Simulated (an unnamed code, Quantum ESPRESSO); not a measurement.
# Gate doping of W2COS MXene, 1 layer, part 7 of 9

How rigid are the bands of W2COS MXene, 1 layer under field-effect doping?

Quantum ESPRESSO 7.5; plane-wave DFT, PBE, GBRV ultrasoft pseudopotentials; geometry by the unnamed code with PAW datasets.

So far. Step 14 (Band structure: charge 0.0338 e against a gate): By band count these two levels touch or overlap: there is no gap, and they are no band edges. Step 19 (Bands along a path: charge -0.0846 e against a gate): By band count these two levels touch or overlap: there is no gap, and they are no band edges.

## 21. Projected density of states

Level of this step: projected DOS under the gate (Quantum ESPRESSO).

projwfc.x splits the states by atom and orbital; the spilling says how much the atomic basis misses.

pdos.in reads:

```
&projwfc
  prefix = 'g3'
  outdir = './out'
  filpdos = 'pdos'
  Emin = -2.121
  Emax = 3.879
  DeltaE = 0.04
  ngauss = 0
  degauss = 0.005
/
```

Command:

```bash
OMP_NUM_THREADS=1 mpirun -n 4 projwfc.x -in pdos.in > pdos.out
```

What it wrote:

```text
[banner, memory and clock lines left out]
Program PROJWFC v.7.5 starts

          URL

     ./out/g3.save/

     IMPORTANT: XC functional enforced from input :
     Exchange-correlation= PBE
                           (   1   4   3   4   0   0   0)
     Any further DFT definition will be discarded
     Please, verify this is what you really want

     Adding charged plate to compensate the charge of the system - add_gatefield
     see PRB 89, 245406 (2014), works only for 2D systems perpendicular to z
                                i.e. 3rd lattice vector is (0,0,c)

        prefactor of the potential in [Ha a.u.]:    -0.016989
               position of the gate within cell:     0.21232
         ion-gate + gate-gate contribution to the total energy:   -15.798963
                         gate-gate contribution:     0.012366

        Adding potential to prevent charge spilling into region of the gate
        Potential is linearly increased and decreased within the first/last eopreg of block_size
        block_size =  0.14643 in units of unit cell length
        block_height =  2.00000 in Ry

     negative rho (up, down):  1.362E-01 0.000E+00

     Adding external electric field

     Computed dipole along edir(3) :
        Dipole               -0.7723 Ry au,         -1.9629 Debye
        Dipole field         -0.0060 Ry au,

        Potential amp.        0.6141 Ry
        Total length         51.1059 bohr

     Gaussian broadening (read from input): ngauss,degauss=   0    0.005000

     Calling projwave ....
     one sub-group per band group will be used

     linear algebra parallelized on   4 procs

  Problem Sizes
  natomwfc =           38
  nx       =           19
  nbnd     =           28
  nkstot   =           19
  npwx     =         1784
  nkb      =           91

     Atomic states used for projection
     (read from pseudopotential files):

     state #   1: atom   1 (S  ), wfc  1 (l=0 m= 1)
     state #   2: atom   1 (S  ), wfc  2 (l=1 m= 1)
     state #   3: atom   1 (S  ), wfc  2 (l=1 m= 2)
     state #   4: atom   1 (S  ), wfc  2 (l=1 m= 3)
     state #   5: atom   2 (W  ), wfc  1 (l=0 m= 1)
     state #   6: atom   2 (W  ), wfc  2 (l=1 m= 1)
     state #   7: atom   2 (W  ), wfc  2 (l=1 m= 2)
     state #   8: atom   2 (W  ), wfc  2 (l=1 m= 3)
     state #   9: atom   2 (W  ), wfc  3 (l=2 m= 1)
     state #  10: atom   2 (W  ), wfc  3 (l=2 m= 2)
     state #  11: atom   2 (W  ), wfc  3 (l=2 m= 3)
     state #  12: atom   2 (W  ), wfc  3 (l=2 m= 4)
     state #  13: atom   2 (W  ), wfc  3 (l=2 m= 5)
     state #  14: atom   2 (W  ), wfc  4 (l=0 m= 1)
     state #  15: atom   2 (W  ), wfc  5 (l=1 m= 1)
     state #  16: atom   2 (W  ), wfc  5 (l=1 m= 2)
     state #  17: atom   2 (W  ), wfc  5 (l=1 m= 3)
     state #  18: atom   3 (C  ), wfc  1 (l=0 m= 1)
     state #  19: atom   3 (C  ), wfc  2 (l=1 m= 1)
     state #  20: atom   3 (C  ), wfc  2 (l=1 m= 2)
     state #  21: atom   3 (C  ), wfc  2 (l=1 m= 3)
     state #  22: atom   4 (W  ), wfc  1 (l=0 m= 1)
     state #  23: atom   4 (W  ), wfc  2 (l=1 m= 1)
     state #  24: atom   4 (W  ), wfc  2 (l=1 m= 2)
     state #  25: atom   4 (W  ), wfc  2 (l=1 m= 3)
     state #  26: atom   4 (W  ), wfc  3 (l=2 m= 1)
     state #  27: atom   4 (W  ), wfc  3 (l=2 m= 2)
     state #  28: atom   4 (W  ), wfc  3 (l=2 m= 3)
     state #  29: atom   4 (W  ), wfc  3 (l=2 m= 4)
     state #  30: atom   4 (W  ), wfc  3 (l=2 m= 5)
     state #  31: atom   4 (W  ), wfc  4 (l=0 m= 1)
     state #  32: atom   4 (W  ), wfc  5 (l=1 m= 1)
     state #  33: atom   4 (W  ), wfc  5 (l=1 m= 2)
     state #  34: atom   4 (W  ), wfc  5 (l=1 m= 3)
     state #  35: atom   5 (O  ), wfc  1 (l=0 m= 1)
     state #  36: atom   5 (O  ), wfc  2 (l=1 m= 1)
     state #  37: atom   5 (O  ), wfc  2 (l=1 m= 2)
     state #  38: atom   5 (O  ), wfc  2 (l=1 m= 3)

[... projections of each state ...]
Lowdin Charges:

     Atom #   1: total charge =   5.8405, s =  1.5688,
     Atom #   1: total charge =   5.8405, p =  4.2717, pz=  1.5272, px=  1.3722, py=  1.3722,
     Atom #   1: total charge =   5.8405, d =  0.0000, dz2=  0.0000, dxz=  0.0000, dyz=  0.0000, dx2-y2=  0.0000, dxy=  0.0000,
     Atom #   2: total charge =  14.0600, s =  2.3228,
     Atom #   2: total charge =  14.0600, p =  7.0519, pz=  2.3791, px=  2.3364, py=  2.3364,
     Atom #   2: total charge =  14.0600, d =  4.6853, dz2=  0.9549, dxz=  0.9199, dyz=  0.9199, dx2-y2=  0.9453, dxy=  0.9453,
     Atom #   3: total charge =   4.2317, s =  0.9968,
     Atom #   3: total charge =   4.2317, p =  3.2348, pz=  1.0601, px=  1.0874, py=  1.0874,
     Atom #   3: total charge =   4.2317, d =  0.0000, dz2=  0.0000, dxz=  0.0000, dyz=  0.0000, dx2-y2=  0.0000, dxy=  0.0000,
     Atom #   4: total charge =  13.4091, s =  2.2797,
     Atom #   4: total charge =  13.4091, p =  6.8193, pz=  2.2646, px=  2.2773, py=  2.2773,
     Atom #   4: total charge =  13.4091, d =  4.3101, dz2=  0.8595, dxz=  0.8375, dyz=  0.8375, dx2-y2=  0.8878, dxy=  0.8878,
     Atom #   5: total charge =   6.4034, s =  1.6579,
     Atom #   5: total charge =   6.4034, p =  4.7455, pz=  1.6409, px=  1.5523, py=  1.5523,
     Atom #   5: total charge =   6.4034, d =  0.0000, dz2=  0.0000, dxz=  0.0000, dyz=  0.0000, dx2-y2=  0.0000, dxy=  0.0000,
     Spilling Parameter:   0.0032
```

This step gave:

```
spilling of the projection : 0.0032
```

The density of states has structure finer than the step of the table below, so its rows give means over 0.25 eV, whole bins alone (the curve runs from -3.00 to 1.60 eV). Peaks (eV: height): -2.840: 4.55, -2.280: 4.4, -1.840: 4, -1.160: 3.8, 0.160: 3.55, 0.520: 5.16, 1.360: 7.7.

Gaussian width 0.005 Ry; cut where the computed bands begin to run out. The density of states by energy, zero at the Fermi level; means over each step:

```
energy (eV)  density of states (states/eV a cell)
      -2.75                                  2.92
      -2.50                                 0.786
      -2.25                                  2.57
      -2.00                                 0.994
      -1.75                                  1.61
      -1.50                                 0.839
      -1.25                                  2.23
      -1.00                                  1.48
      -0.75                                  1.46
      -0.50                                  1.43
      -0.25                                  1.42
       0.00                                  1.82
       0.25                                  1.89
       0.50                                  3.46
       0.75                                  3.28
       1.00                                  1.50
       1.25                                  4.42
```

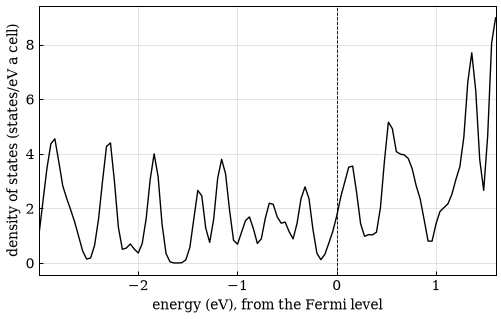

Density of states against energy.

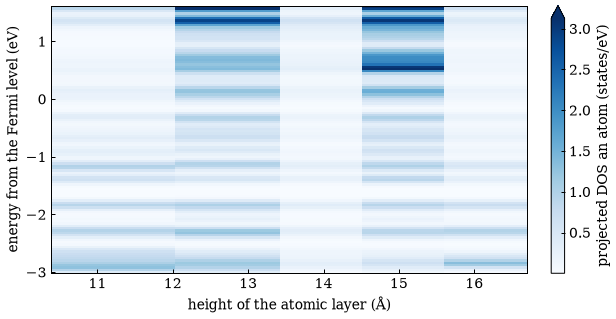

Projected DOS an atom over height of the atomic layer and energy from the Fermi level. Columns are the atomic layers from the bottom up.

The atomic orbitals miss 0.3 % of the occupied states; for empty states the projections can miss much more.

On so few k points the sharp peaks and dips of the DOS are largely sampling.

(Part 7 of 9 ends here.)

[Logs are printed without paths, hosts, clocks, repeated set-up lines and the standing remarks that a program may print on its own settings, such as how far it seeks lower states.]

[Hosts, paths, dates, database ids (printed as entryN), source tags and the programs' standing remarks are cut or masked in the printed files.]

[Maps of the electrostatic potential energy from the unnamed code leave out the sawtooth potential of an applied field or a dipole correction, so their vacuum need not be flat; planar profiles and work functions include it.]
